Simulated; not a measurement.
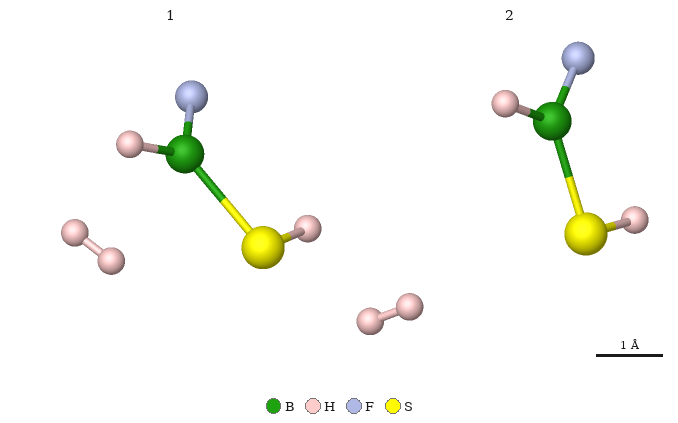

Two geometries of BH$_{4}$SF, drawn at one scale. One is the start of a relaxation, the other its converged end. A ball-and-stick model, seen at a tilt.

Level of theory: RKS B3LYP/def2-SVP. Set-up: no spin polarisation; force threshold 0.03 eV/Å; at most 50 steps.

Which of the two is the end point?

Structure 2 is the relaxed one. The run was meant to prepare an end point of a later path (reaction) calculation, from a guessed geometry; whether the relaxed structure still is that end point isn't judged here. After 28 accepted moves (33 points after the start) the energy has fallen by 5.83 kcal/mol. The largest force component goes from 1.7 to 0.016 eV/Å. The line search rejected the trial steps at points 11, 14, 17, 31, 32 of the run, counted from 0. The forces were under the threshold at step 13 (counted from 0), but the run went on from there. The largest move after the best rigid fit is that of an H atom, 1.67 Å. By element the largest moves are H 1.67 Å, F 1.06 Å, B 0.74 Å, S 0.32 Å. Near-neighbour distances that change, for instance: B–S 1.858 → 1.802 Å, H–H 0.720 → 0.761 Å, B–H 1.198 → 1.204 Å.

Limits of the set-up: the start holds two separate molecules, 2.2 Å apart at their closest, whose relative position is a soft coordinate and is computed without a dispersion correction.

Time and hardware: the B3LYP/def2-SVP relaxation behind this (7 atoms in its input) took 70 s of wall time on one thread of Intel Xeon Platinum 8259CL (Skylake/Cascade Lake), with a peak memory of 0.15 GiB. Command: `dft run input.yaml --threads 1 --pin off --max-ram 2048MiB --backend cpu --events-out ev --progress --plain --runs-dir out`. The host was shared, so the time is rough. The program was a development build.
